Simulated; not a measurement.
```sh
dft run in.yaml --threads 2 --pin off --events-out ev --progress --plain --max-ram 4352MiB
```

```yaml
crystal:
  periodic: [false, false, false]
  atoms:
    - {symbol: C, position_ang: [-0.729083, -0.675902, -0.531433]}
    - {symbol: Si, position_ang: [-1.975638, 0.426054, -0.282429]}
    - {symbol: Al, position_ang: [0.671757, 0.344589, 0.347064]}
    - {symbol: H, position_ang: [-0.396986, -1.625252, -0.934223]}
    - {symbol: H, position_ang: [2.143152, -0.227895, 0.426403]}
    - {symbol: H, position_ang: [0.286788, 1.758406, 0.974618]}
basis:
  gaussian: {orbitals: def2-TZVPP}
hamiltonian: {xc: r2scan, dispersion: d4}
```

Work out the structure from the coordinates.

Formula CH₃AlSi. The point group is Cs. All atoms lie on one plane. Coordination, clear cases only: 1 C trigonal planar.

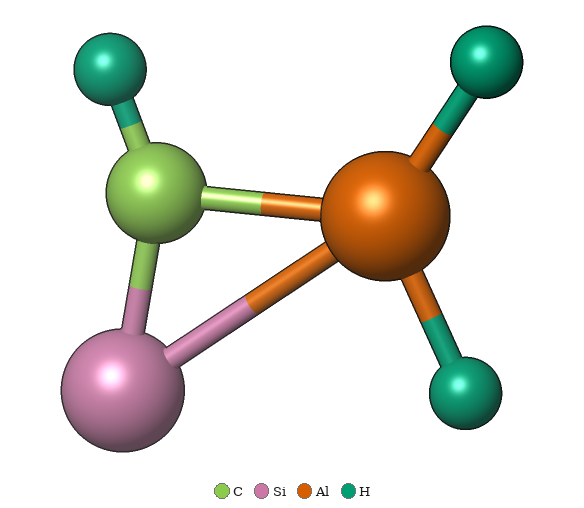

The r2SCAN-D4/def2-TZVPP run behind this (6 atoms in its input) needed 4.2 s of wall time on 2 threads of Arm Neoverse V1. The host was shared with other jobs. The program was a development build.
